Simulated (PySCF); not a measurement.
Input

```
{"job": {"kind": "nmr", "xc": "PBE0", "basis": "pcSseg-1", "pop": false}, "charge": 0, "multiplicity": 1}
C     -1.849900     0.138400    -0.938700
O     -0.552600     0.448700    -0.637400
C      0.046800    -0.367200     0.296100
C      1.515100    -0.283200     0.144900
N      1.884900     0.722400    -0.660000
O      2.240200    -1.050200     0.789700
H     -2.061200     0.735400    -1.873700
H     -2.450400     0.412500    -0.058900
H     -2.072000    -0.864500    -1.203600
H     -0.232200    -1.435500     0.289600
H     -0.240800    -0.156700     1.360600
H      2.878800     0.724400    -0.855000
H      1.097300     1.044900    -1.277800
```

Run with:

```sh
OMP_NUM_THREADS=1 python probes_run.py task.json out
```

Geometry: GFN2-xTB, MD frame at 250 fs, 300 K.

Theory: PBE0/pcSseg-1, SCF density, gas phase, non-relativistic in PySCF 2.14.0.

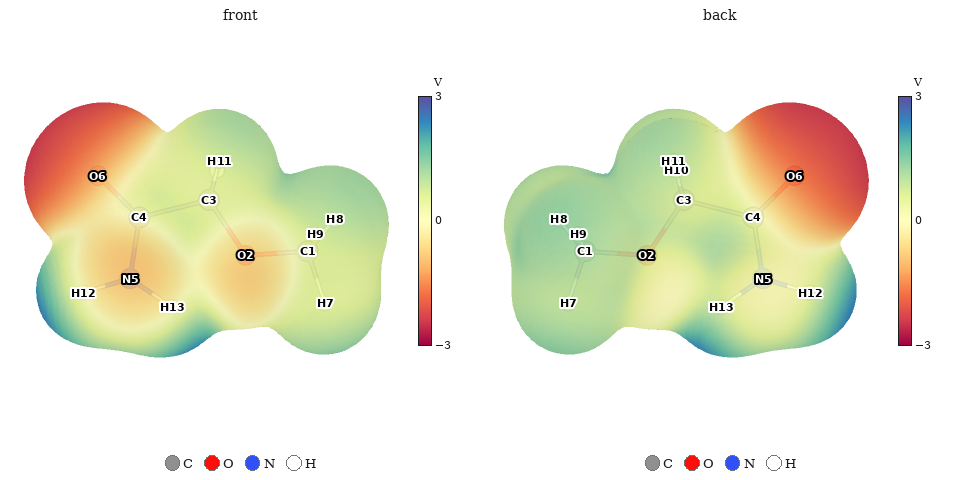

C$_{3}$H$_{7}$NO$_{2}$ (SMILES COCC(N)=O). The molecular electrostatic potential painted on the density surface at 0.004 e/bohr³, seen from the front and from behind; red is negative and blue positive.

> Which sites attract a positive test charge, and which a negative one?

A positive charge is drawn to the negative regions and a negative charge to the positive ones. The most negative region (about −2.4 V) lies over O6, the most positive (about +2.4 V) over H12. O6 is a likely acceptor of a hydrogen bond.

> How polar is the molecule by this calculation?

Its dipole moment is 4.07 D.

Cost: the PBE0/pcSseg-1 NMR shielding run behind this (13 atoms in its input) took 19 s on one thread (processor not recorded).
